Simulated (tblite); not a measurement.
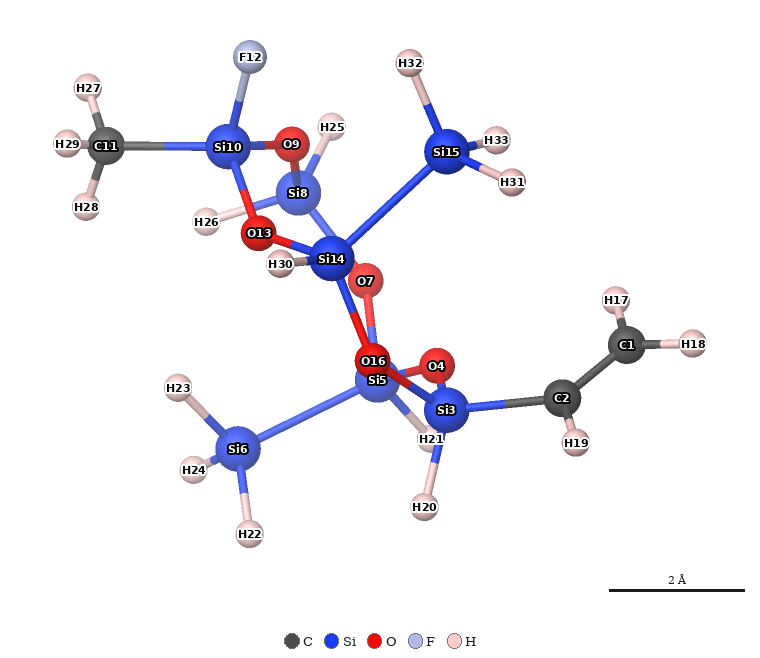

Fig. 1: The structure as given in the input (ball-and-stick view, seen at a tilt; atoms are numbered from 1 in the order of the input).

## Geometry relaxation of C$_{3}$H$_{17}$FO$_{5}$Si$_{7}$ (part 1 of 3)

C$_{3}$H$_{17}$FO$_{5}$Si$_{7}$, SMILES C=C[Si@H]1O[Si@@H]([SiH3])O[Si@@](C)(F)O[SiH2]O[Si@H]([SiH3])O1, computed with GFN2-xTB geometry optimisation, gas phase (tblite 0.8.0).

Input file:
```
{"job": {"xc": "GFN2-xTB", "basis": "xTB", "kind": "relax"}, "charge": 0, "multiplicity": 1}
C      2.706200     3.198400    -1.294700
C      2.494700     3.064900     0.014100
Si     1.874500     1.563800     0.886300
O      1.949500     0.230800    -0.084200
Si     2.150100    -1.416700     0.043000
Si     1.492100    -2.267100     2.122900
O      1.327700    -2.151400    -1.199700
Si    -0.162500    -2.740200    -1.561700
O     -1.326200    -1.586900    -1.455500
Si    -2.421000    -0.993400    -0.358500
C     -3.346000    -2.313600     0.545200
F     -3.501000    -0.136800    -1.178600
O     -1.647000     0.055600     0.667200
Si    -1.233500     1.656300     0.763700
Si    -1.440700     2.816200    -1.265400
O      0.297700     1.778000     1.393500
H      2.492900     2.405600    -1.999400
H      3.077500     4.128500    -1.700000
H      2.721700     3.887500     0.698800
H      2.707800     1.337800     2.085700
H      3.592600    -1.699300    -0.136000
H      2.153400    -1.513000     3.230800
H      0.024300    -2.153400     2.279800
H      1.855800    -3.712900     2.225800
H     -0.150500    -3.291900    -2.935300
H     -0.502800    -3.842500    -0.618500
H     -3.862500    -2.973800    -0.146900
H     -2.669500    -2.921100     1.159400
H     -4.089700    -1.874100     1.213600
H     -2.155600     2.283800     1.756100
H     -0.977900     4.217600    -1.101000
H     -2.854200     2.834600    -1.727700
H     -0.594800     2.160500    -2.311100
```

The first line tells a small driver script what to run in tblite; the rest is the geometry in Å.

Machine: 1 CPU thread, shared host.

Launch command:
```bash
OMP_NUM_THREADS=1 python <driver script> task.json out
```

Log:
```
step      E/eV     max force
  0   -1437.32873    2.074
  1   -1437.48904    0.642
  2   -1437.60159    0.902
  3   -1437.70128    1.005
  4   -1437.76605    0.627
  5   -1437.80359    0.393
  6   -1437.83836    0.400
  7   -1437.88202    0.528
  8   -1437.92462    0.553
  9   -1437.95073    0.312
 10   -1437.96575    0.202
 11   -1437.97533    0.161
 12   -1437.98248    0.136
 13   -1437.98860    0.133
 14   -1437.99315    0.111
 15   -1437.99638    0.096
 16   -1437.99926    0.114
 17   -1438.00242    0.110
 18   -1438.00565    0.129
 19   -1438.00857    0.128
 20   -1438.01112    0.085
 21   -1438.01367    0.106
 22   -1438.01670    0.115
 23   -1438.02050    0.163
 24   -1438.02467    0.160
 25   -1438.02833    0.117
 26   -1438.03122    0.104
 27   -1438.03380    0.108
 28   -1438.03657    0.138
 29   -1438.03986    0.140
 30   -1438.04347    0.108
 31   -1438.04693    0.102
 32   -1438.04992    0.100
 33   -1438.05243    0.122
 34   -1438.05486    0.119
 35   -1438.05774    0.113
 36   -1438.06138    0.109
 37   -1438.06548    0.126
 38   -1438.06913    0.095
 39   -1438.07179    0.098
 40   -1438.07409    0.100
 41   -1438.07702    0.105
 42   -1438.08088    0.126
 43   -1438.08522    0.125
 44   -1438.08885    0.097
 45   -1438.09132    0.081
 46   -1438.09303    0.134
 47   -1438.09590    0.133
 48   -1438.09906    0.123
 49   -1438.10305    0.084
 50   -1438.10462    0.078
 51   -1438.10745    0.073
 52   -1438.10984    0.113
 53   -1438.11286    0.124
 54   -1438.11545    0.093
 55   -1438.11768    0.090
 56   -1438.11962    0.108
 57   -1438.12069    0.160
 58   -1438.12387    0.147
 59   -1438.12731    0.132
 60   -1438.13069    0.163
 61   -1438.13365    0.132
 62   -1438.13685    0.114
 63   -1438.14083    0.101
 64   -1438.14552    0.117
 65   -1438.14571    0.212
 66   -1438.15219    0.172
 67   -1438.15510    0.109
 68   -1438.16146    0.131
 69   -1438.16314    0.097
 70   -1438.16543    0.081
 71   -1438.16787    0.107
 72   -1438.16983    0.084
 73   -1438.17147    0.089
 74   -1438.17308    0.084
 75   -1438.17460    0.090
 76   -1438.17597    0.084
 77   -1438.17748    0.086
 78   -1438.17920    0.058
 79   -1438.18054    0.072
 80   -1438.18194    0.076
 81   -1438.18324    0.081
 82   -1438.18448    0.079
 83   -1438.18586    0.095
 84   -1438.18752    0.129
 85   -1438.18973    0.125
 86   -1438.19154    0.084
 87   -1438.19302    0.068
 88   -1438.19432    0.071
 89   -1438.19579    0.083
 90   -1438.19733    0.073
 91   -1438.19869    0.078
 92   -1438.19972    0.062
 93   -1438.20073    0.071
 94   -1438.20182    0.067
 95   -1438.20327    0.082
 96   -1438.20427    0.069
 97   -1438.20549    0.081
 98   -1438.20653    0.080
 99   -1438.20763    0.065
100   -1438.20868    0.071
101   -1438.20962    0.053
102   -1438.21043    0.058
103   -1438.21122    0.059
104   -1438.21208    0.057
105   -1438.21304    0.066
106   -1438.21405    0.058
107   -1438.21501    0.053
108   -1438.21588    0.061
109   -1438.21673    0.068
110   -1438.21760    0.067
111   -1438.21839    0.057
112   -1438.21901    0.059
113   -1438.21956    0.045
114   -1438.22020    0.055
115   -1438.22100    0.060
116   -1438.22167    0.058
117   -1438.22220    0.041
118   -1438.22267    0.045
119   -1438.22330    0.069
120   -1438.22424    0.078
121   -1438.22546    0.088
122   -1438.22674    0.086
123   -1438.22790    0.057
124   -1438.22888    0.069
125   -1438.22973    0.074
126   -1438.23053    0.070
127   -1438.23134    0.067
128   -1438.23223    0.064
129   -1438.23318    0.056
130   -1438.23405    0.071
131   -1438.23479    0.060
132   -1438.23544    0.049
133   -1438.23606    0.048
134   -1438.23669    0.061
135   -1438.23736    0.073
136   -1438.23808    0.074
137   -1438.23875    0.049
138   -1438.23937    0.047
139   -1438.23995    0.055
140   -1438.24064    0.077
141   -1438.24147    0.084
142   -1438.24275    0.084
143   -1438.24394    0.075
144   -1438.24481    0.050
145   -1438.24543    0.055
146   -1438.24611    0.059
147   -1438.24693    0.047
148   -1438.24769    0.050
149   -1438.24830    0.053
150   -1438.24886    0.045
151   -1438.24886    0.045
152   -1438.24913    0.040
153   -1438.24960    0.034
154   -1438.24984    0.041
155   -1438.25030    0.039
156   -1438.25060    0.042
157   -1438.25089    0.041
158   -1438.25117    0.039
159   -1438.25149    0.034
160   -1438.25180    0.032
161   -1438.25208    0.031
162   -1438.25232    0.032
163   -1438.25258    0.035
164   -1438.25292    0.044
165   -1438.25336    0.048
166   -1438.25384    0.038
167   -1438.25427    0.043
168   -1438.25458    0.038
169   -1438.25488    0.037
170   -1438.25526    0.044
171   -1438.25574    0.047
172   -1438.25624    0.041
173   -1438.25667    0.041
174   -1438.25705    0.043
175   -1438.25747    0.052
176   -1438.25795    0.051
177   -1438.25844    0.039
178   -1438.25890    0.049
179   -1438.25937    0.050
180   -1438.25990    0.053
181   -1438.26042    0.042
182   -1438.26089    0.037
183   -1438.26134    0.048
184   -1438.26187    0.045
185   -1438.26249    0.048
186   -1438.26314    0.045
187   -1438.26369    0.049
188   -1438.26416    0.053
189   -1438.26458    0.039
190   -1438.26494    0.035
191   -1438.26532    0.043
192   -1438.26584    0.059
193   -1438.26658    0.069
194   -1438.26740    0.060
195   -1438.26801    0.041
196   -1438.26835    0.038
197   -1438.26860    0.038
198   -1438.26890    0.043
199   -1438.26931    0.052
200   -1438.26991    0.060
201   -1438.27054    0.072
202   -1438.27096    0.055
203   -1438.27148    0.057
204   -1438.27201    0.054
205   -1438.27267    0.073
206   -1438.27348    0.092
207   -1438.27427    0.051
208   -1438.27476    0.053
209   -1438.27533    0.045
210   -1438.27582    0.073
211   -1438.27655    0.085
212   -1438.27716    0.063
213   -1438.27770    0.040
214   -1438.27808    0.039
215   -1438.27849    0.054
216   -1438.27893    0.062
217   -1438.27932    0.043
218   -1438.27955    0.026
219   -1438.27972    0.024
220   -1438.27989    0.032
221   -1438.28010    0.035
222   -1438.28031    0.027
223   -1438.28048    0.021
224   -1438.28061    0.019
225   -1438.28072    0.026
226   -1438.28084    0.027
227   -1438.28099    0.028
228   -1438.28116    0.032
229   -1438.28135    0.028
230   -1438.28153    0.024
231   -1438.28170    0.023
232   -1438.28186    0.028
233   -1438.28203    0.035
234   -1438.28224    0.032
235   -1438.28247    0.037
236   -1438.28272    0.030
237   -1438.28283    0.020
238   -1438.28292    0.017
239   -1438.28302    0.027
240   -1438.28313    0.029
241   -1438.28325    0.019
242   -1438.28335    0.020
243   -1438.28345    0.023
244   -1438.28355    0.024
245   -1438.28368    0.023
246   -1438.28379    0.020
247   -1438.28388    0.018
248   -1438.28398    0.019
249   -1438.28413    0.026
250   -1438.28435    0.035
251   -1438.28456    0.032
252   -1438.28471    0.018
253   -1438.28482    0.020
254   -1438.28493    0.020
255   -1438.28509    0.030
256   -1438.28526    0.029
257   -1438.28538    0.017
258   -1438.28546    0.014
259   -1438.28553    0.014
260   -1438.28560    0.015
261   -1438.28566    0.015
262   -1438.28571    0.012
263   -1438.28575    0.011
264   -1438.28580    0.019
265   -1438.28586    0.022
266   -1438.28593    0.016
267   -1438.28599    0.012
268   -1438.28605    0.017
269   -1438.28612    0.020
270   -1438.28622    0.022
271   -1438.28635    0.028
272   -1438.28648    0.028
273   -1438.28662    0.042
274   -1438.28678    0.054
275   -1438.28701    0.057
276   -1438.28730    0.040
277   -1438.28762    0.045
278   -1438.28794    0.038
279   -1438.28824    0.051
280   -1438.28857    0.059
281   -1438.28899    0.048
282   -1438.28944    0.051
283   -1438.28972    0.058
284   -1438.29012    0.036
285   -1438.29041    0.028
286   -1438.29069    0.029
287   -1438.29098    0.046
288   -1438.29125    0.050
289   -1438.29151    0.037
290   -1438.29175    0.027
291   -1438.29195    0.029
292   -1438.29212    0.026
293   -1438.29227    0.028
294   -1438.29239    0.020
295   -1438.29249    0.018
296   -1438.29256    0.022
297   -1438.29262    0.016
298   -1438.29267    0.013
299   -1438.29273    0.018
300   -1438.29279    0.020
301   -1438.29287    0.017
302   -1438.29294    0.021
303   -1438.29302    0.019
304   -1438.29309    0.014
305   -1438.29318    0.019
306   -1438.29328    0.024
307   -1438.29338    0.020
308   -1438.29348    0.017
309   -1438.29357    0.018
310   -1438.29368    0.020
311   -1438.29380    0.027
312   -1438.29395    0.026
313   -1438.29413    0.029
314   -1438.29434    0.030
315   -1438.29458    0.036
316   -1438.29483    0.038
317   -1438.29506    0.030
318   -1438.29528    0.028
319   -1438.29547    0.030
320   -1438.29559    0.037
321   -1438.29577    0.027
322   -1438.29596    0.023
323   -1438.29612    0.026
324   -1438.29628    0.020
325   -1438.29642    0.019
326   -1438.29654    0.021
327   -1438.29667    0.025
328   -1438.29682    0.026
329   -1438.29696    0.023
330   -1438.29709    0.022
331   -1438.29725    0.031
332   -1438.29747    0.035
333   -1438.29773    0.040
334   -1438.29801    0.032
335   -1438.29826    0.027
336   -1438.29848    0.030
337   -1438.29874    0.042
338   -1438.29898    0.031
339   -1438.29926    0.025
340   -1438.29939    0.019
341   -1438.29960    0.030
342   -1438.29977    0.035
343   -1438.29995    0.032
344   -1438.30012    0.024
345   -1438.30031    0.027
346   -1438.30048    0.026
347   -1438.30067    0.033
348   -1438.30088    0.041
349   -1438.30114    0.041
350   -1438.30141    0.031
351   -1438.30167    0.029
352   -1438.30179    0.026
353   -1438.30195    0.022
354   -1438.30209    0.024
355   -1438.30223    0.029
356   -1438.30234    0.028
357   -1438.30246    0.023
358   -1438.30259    0.025
359   -1438.30271    0.026
360   -1438.30284    0.032
361   -1438.30297    0.028
362   -1438.30309    0.021
363   -1438.30322    0.026
364   -1438.30336    0.032
365   -1438.30350    0.034
366   -1438.30366    0.027
367   -1438.30381    0.026
368   -1438.30392    0.022
369   -1438.30400    0.024
370   -1438.30408    0.020
371   -1438.30419    0.023
372   -1438.30432    0.022
373   -1438.30445    0.027
374   -1438.30454    0.022
375   -1438.30460    0.014
376   -1438.30464    0.012
377   -1438.30469    0.012
378   -1438.30475    0.015
379   -1438.30480    0.016
380   -1438.30486    0.018
381   -1438.30492    0.016
382   -1438.30498    0.017
383   -1438.30504    0.018
384   -1438.30508    0.013
385   -1438.30511    0.015
386   -1438.30514    0.014
387   -1438.30518    0.015
388   -1438.30523    0.016
389   -1438.30528    0.021
390   -1438.30533    0.019
391   -1438.30537    0.012
392   -1438.30542    0.014
393   -1438.30546    0.017
394   -1438.30552    0.020
395   -1438.30557    0.015
396   -1438.30561    0.013
397   -1438.30567    0.019
398   -1438.30574    0.029
399   -1438.30583    0.032
400   -1438.30591    0.022
401   -1438.30597    0.015
402   -1438.30602    0.013
403   -1438.30607    0.019
404   -1438.30612    0.018
405   -1438.30616    0.012
406   -1438.30621    0.015
407   -1438.30626    0.017
408   -1438.30633    0.022
409   -1438.30639    0.018
410   -1438.30644    0.012
411   -1438.30648    0.015
412   -1438.30652    0.018
413   -1438.30657    0.022
414   -1438.30662    0.018
415   -1438.30668    0.015
416   -1438.30673    0.016
417   -1438.30680    0.028
418   -1438.30689    0.033
419   -1438.30698    0.025
420   -1438.30705    0.015
421   -1438.30711    0.016
422   -1438.30717    0.021
423   -1438.30724    0.021
424   -1438.30731    0.016
425   -1438.30737    0.017
426   -1438.30744    0.020
427   -1438.30752    0.023
428   -1438.30762    0.019
429   -1438.30772    0.020
430   -1438.30786    0.026
431   -1438.30802    0.041
432   -1438.30819    0.043
433   -1438.30831    0.025
434   -1438.30838    0.013
435   -1438.30844    0.016
436   -1438.30850    0.024
437   -1438.30858    0.022
438   -1438.30865    0.019
439   -1438.30872    0.017
440   -1438.30877    0.012
441   -1438.30881    0.011
442   -1438.30884    0.012
443   -1438.30887    0.013
444   -1438.30891    0.014
445   -1438.30893    0.012
446   -1438.30895    0.007
447   -1438.30896    0.005
448   -1438.30898    0.009
449   -1438.30899    0.009
450   -1438.30901    0.008
451   -1438.30903    0.007
452   -1438.30905    0.008
453   -1438.30906    0.008
454   -1438.30908    0.009
455   -1438.30910    0.008
456   -1438.30912    0.008
457   -1438.30913    0.007
458   -1438.30914    0.007
459   -1438.30916    0.008
460   -1438.30917    0.007
461   -1438.30919    0.009
462   -1438.30921    0.009
463   -1438.30922    0.007
464   -1438.30923    0.008
465   -1438.30925    0.009
466   -1438.30926    0.010
467   -1438.30928    0.009
468   -1438.30930    0.008
469   -1438.30931    0.007
470   -1438.30932    0.008
471   -1438.30934    0.009
472   -1438.30936    0.011
473   -1438.30937    0.009
474   -1438.30939    0.007
475   -1438.30940    0.009
476   -1438.30942    0.010
477   -1438.30943    0.008
478   -1438.30944    0.006
479   -1438.30945    0.008
480   -1438.30947    0.009
481   -1438.30949    0.008
482   -1438.30950    0.006
483   -1438.30951    0.006
484   -1438.30953    0.009
485   -1438.30955    0.010
486   -1438.30957    0.009
```

Timing: the GFN2-xTB geometry optimisation behind this (33 atoms in its input) took 19 s on one thread of Arm Neoverse V1. The machine was shared with other jobs.
